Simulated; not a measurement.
GeH₃ (charge −1): geometry relaxation

The run: geometry relaxation of GeH₃, charge −1. Method and program: B3LYP/def2-SVP, RKS.

The geometry comes from this level: PBE0-D4/def2-TZVP. Figures and captions count atoms from 1; the log counts them from 0 in places.

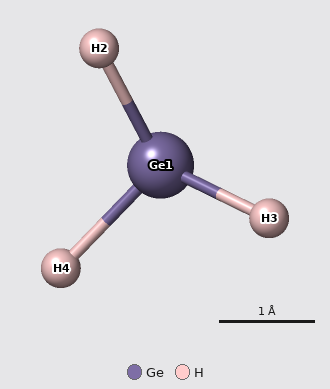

**Figure 1.** The input geometry (ball-and-stick view, seen at a tilt; atoms are numbered from 1 in the order of the input). Sticks mark near contacts. Bond lengths as drawn: Ge–H 1.54 Å.

## Input
```yaml
crystal:
  periodic: [false, false, false]
  atoms:
    - {symbol: Ge, position_ang: [0.214600, -0.125900, -0.249400]}
    - {symbol: H, position_ang: [1.055000, 0.109600, 1.018300]}
    - {symbol: H, position_ang: [-0.882800, -1.175900, -0.000100]}
    - {symbol: H, position_ang: [-0.386800, 1.192200, -0.768800]}
basis:
  gaussian:
    orbitals: def2-SVP
hamiltonian:
  xc: {name: B3LYP}
relax: {}
total_charge: -1
```

Run on 1 thread of Arm Neoverse V2, 24 GiB of memory available, shared host.

Launch command:
```bash
dft run input.yaml --threads 1 --pin off --max-ram 3480MiB --events-out events.jsonl --progress --plain --runs-dir runs
```

## The program's output
```
The last accepted step is kept in runs//last_step.txt (removed where the run ends without a failure and the disk answers)
Functional definition: B3LYP
  name "B3LYP"
  parameter a0 = 0.2
  parameter ax = 0.72
  parameter ac = 0.81
  exchange = (1 - a0 - ax)*slater_x + ax*b88_x + a0*exact_x
  correlation = (1 - ac)*vwn_rpa_c + ac*lyp_c
512 factors; integrals over basis functions are off by at most 9.2e-5 eV
mean field evaluation 1: about -56559.8277 eV, gradient 2.3e1 eV
mean field evaluation 2: about -56559.7932 eV, gradient 2.5e1 eV
mean field evaluation 4: about -56560.3607 eV, gradient 1.5e-1 eV
mean field evaluation 8: about -56560.3623 eV, gradient 9.8e-4 eV
mean field -56560.36230762 eV, -2078.5549768144 hartree, gradient 9.5e-6 eV, S^2 0.000000; 0 other end points of the search recorded, 0 dependent functions left out
the calculation of the forces begins
reference -56560.36250511 eV, -2078.5549840722 hartree; 18, 18 occupied and 29, 29 virtual orbitals, 512 factors
relax step   1: F+E_penalty+E_count = -56560.36230762 eV  Δ(F+E_penalty+E_count) = +0.000e0 eV  max|allowed force component| = 2.235e0 eV/Å  Δτ_max = 0.0000 Å  (20 SCF iters, accepted)
these checks for a lower state are left out or cut short: starts, cluster_reference, orbital_swaps, neighbouring_geometries, increment
512 factors; integrals over basis functions are off by at most 1.2e-4 eV
mean field evaluation 16: about -56560.9978 eV, gradient 2.1e-3 eV
mean field -56560.99777379 eV, -2078.5783297656 hartree, gradient 6.9e-6 eV, S^2 0.000000; 0 other end points of the search recorded, 0 dependent functions left out
the calculation of the forces begins
reference -56560.99797085 eV, -2078.5783370072 hartree; 18, 18 occupied and 29, 29 virtual orbitals, 512 factors
relax step   2: F+E_penalty+E_count = -56560.99777379 eV  Δ(F+E_penalty+E_count) = -6.355e-1 eV  max|allowed force component| = 1.025e0 eV/Å  Δτ_max = 0.1985 Å  (25 SCF iters, accepted)
these checks for a lower state are left out or cut short: starts, cluster_reference, orbital_swaps, neighbouring_geometries, increment
512 factors; integrals over basis functions are off by at most 1.5e-4 eV
mean field -56561.08490712 eV, -2078.5815318565 hartree, gradient 9.3e-6 eV, S^2 0.000000; 0 other end points of the search recorded, 0 dependent functions left out
the calculation of the forces begins
reference -56561.08510565 eV, -2078.5815391521 hartree; 18, 18 occupied and 29, 29 virtual orbitals, 512 factors
relax step   3: F+E_penalty+E_count = -56561.08490712 eV  Δ(F+E_penalty+E_count) = -8.713e-2 eV  max|allowed force component| = 6.824e-1 eV/Å  Δτ_max = 0.1955 Å  (25 SCF iters, accepted)
these checks for a lower state are left out or cut short: starts, cluster_reference, orbital_swaps, neighbouring_geometries, increment
512 factors; integrals over basis functions are off by at most 1.4e-4 eV
mean field -56561.12815825 eV, -2078.5831213060 hartree, gradient 2.8e-5 eV, S^2 0.000000; 0 other end points of the search recorded, 0 dependent functions left out
the calculation of the forces begins
reference -56561.12835594 eV, -2078.5831285710 hartree; 18, 18 occupied and 29, 29 virtual orbitals, 512 factors
relax step   4: F+E_penalty+E_count = -56561.12815825 eV  Δ(F+E_penalty+E_count) = -4.325e-2 eV  max|allowed force component| = 2.890e-2 eV/Å  Δτ_max = 0.0731 Å  (21 SCF iters, accepted)
these checks for a lower state are left out or cut short: starts, cluster_reference, orbital_swaps, neighbouring_geometries, increment
512 factors; integrals over basis functions are off by at most 1.4e-4 eV
mean field evaluation 32: about -56561.1259 eV, gradient 2.2e-1 eV
mean field -56561.12845018 eV, -2078.5831320342 hartree, gradient 1.3e-5 eV, S^2 0.000000; 0 other end points of the search recorded, 0 dependent functions left out
the calculation of the forces begins
reference -56561.12864770 eV, -2078.5831392931 hartree; 18, 18 occupied and 29, 29 virtual orbitals, 512 factors
relax step   5: F+E_penalty+E_count = -56561.12845018 eV  Δ(F+E_penalty+E_count) = -2.919e-4 eV  max|allowed force component| = 4.182e-3 eV/Å  Δτ_max = 0.0060 Å  (19 SCF iters, accepted)
```

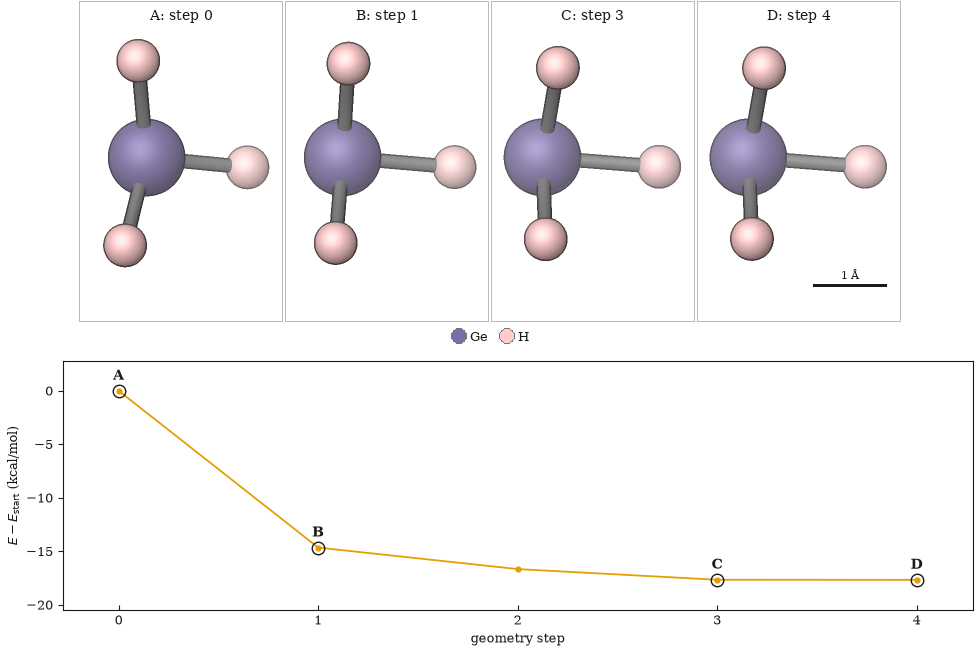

**Figure 2.** Frames of the relaxation (ball-and-stick view, seen at a tilt) above the curves, on which the letters mark them (the first geometry is step 0 here and step 1 in the log).

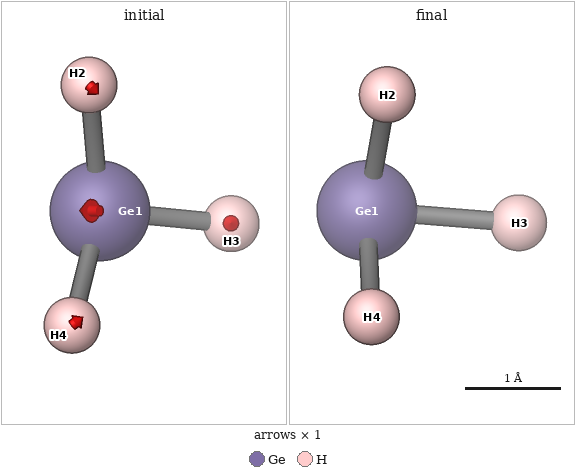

**Figure 3.** Before (left) and after (right) the relaxation, at one scale (ball-and-stick view, seen at a tilt). The red arrows give the displacements, at true length. The energy falls by 17.7 kcal/mol in 4 geometry steps. Largest force component: 2.2 eV/Å at the start, 0.0042 eV/Å at the end. The atom that moves furthest after the best rigid fit is Ge1 (0.32 Å). By element the largest moves are Ge 0.32 Å, H 0.15 Å. Among the contacts that change: Ge1–H2 1.539 → 1.628 Å. Among the angles that change: H2–Ge1–H3 111.1° → 92.3°. (Atoms are counted from 1 in the order of the input.)

```
512 factors; integrals over basis functions are off by at most 1.4e-4 eV
mean field -56561.12845018 eV, -2078.5831320342 hartree, gradient 1.3e-5 eV, S^2 0.000000; 1 other end points of the search recorded, 0 dependent functions left out
the calculation of the forces begins
reference -56561.12864770 eV, -2078.5831392931 hartree; 18, 18 occupied and 29, 29 virtual orbitals, 512 factors
Total energy: -56561.12864770 eV, -2078.5831392931 hartree
Atom 0 at     0.411880    -0.241654    -0.478691 Å, force     0.003593    -0.002109    -0.004182 eV/Å
Atom 1 at     0.904519     0.143090     1.024410 Å, force     0.001127     0.000842     0.003327 eV/Å
Atom 2 at    -0.887539    -1.045716     0.082588 Å, force    -0.002868    -0.001797     0.001218 eV/Å
Atom 3 at    -0.428859     1.144280    -0.628307 Å, force    -0.001852     0.003065    -0.000362 eV/Å
Dipole moment:     0.084061    -0.049320    -0.097697 e Å
```

## Trajectory as extended XYZ (Å, eV, eV/Å), 5 frames, from step=1 to step=5
```
4
Properties=species:S:1:pos:R:3:forces:R:3 step=1 energy=-56560.36231
Ge    0.2146   -0.1259   -0.2494    1.9230  -1.1288  -2.2355
H     1.0550    0.1096    1.0183   -0.3570   0.3932   0.9811
H    -0.8828   -1.1759   -0.0001   -0.8454   0.0694   0.7240
H    -0.3868    1.1922   -0.7688   -0.7207   0.6661   0.5303
4
Properties=species:S:1:pos:R:3:forces:R:3 step=2 energy=-56560.99777
Ge    0.3355   -0.1968   -0.3899    0.8816  -0.5175  -1.0249
H     0.9831    0.1313    1.0389   -0.3356   0.1700   0.3071
H    -0.9003   -1.1180    0.0491   -0.2638   0.2176   0.3447
H    -0.4182    1.1835   -0.6980   -0.2823   0.1299   0.3731
4
Properties=species:S:1:pos:R:3:forces:R:3 step=3 energy=-56561.08491
Ge    0.4545   -0.2667   -0.5283   -0.5871   0.3445   0.6824
H     0.8629    0.1498    1.0182    0.1822  -0.1157  -0.2387
H    -0.8820   -1.0078    0.1011    0.2054  -0.1002  -0.2265
H    -0.4354    1.1247   -0.5911    0.1994  -0.1286  -0.2172
4
Properties=species:S:1:pos:R:3:forces:R:3 step=4 energy=-56561.12816
Ge    0.4100   -0.2406   -0.4765    0.0001   0.0000  -0.0001
H     0.9097    0.1430    1.0274   -0.0268  -0.0016  -0.0222
H    -0.8902   -1.0509    0.0815    0.0193   0.0289   0.0020
H    -0.4295    1.1485   -0.6324    0.0075  -0.0273   0.0203
4
Properties=species:S:1:pos:R:3:forces:R:3 step=5 energy=-56561.12845
Ge    0.4119   -0.2417   -0.4787    0.0036  -0.0021  -0.0042
H     0.9045    0.1431    1.0244    0.0011   0.0008   0.0033
H    -0.8875   -1.0457    0.0826   -0.0029  -0.0018   0.0012
H    -0.4289    1.1443   -0.6283   -0.0019   0.0031  -0.0004
```

## Summary

| quantity | value |
| --- | --- |
| outcome | converged |
| total energy | −2078.583139 hartree |
| basis functions | 47 |
| largest force | 0.006 eV/Å |
| SCF solution under orbital rotations | stable |
| wall time | 4.2 s |
| peak memory | 0.09 GiB |
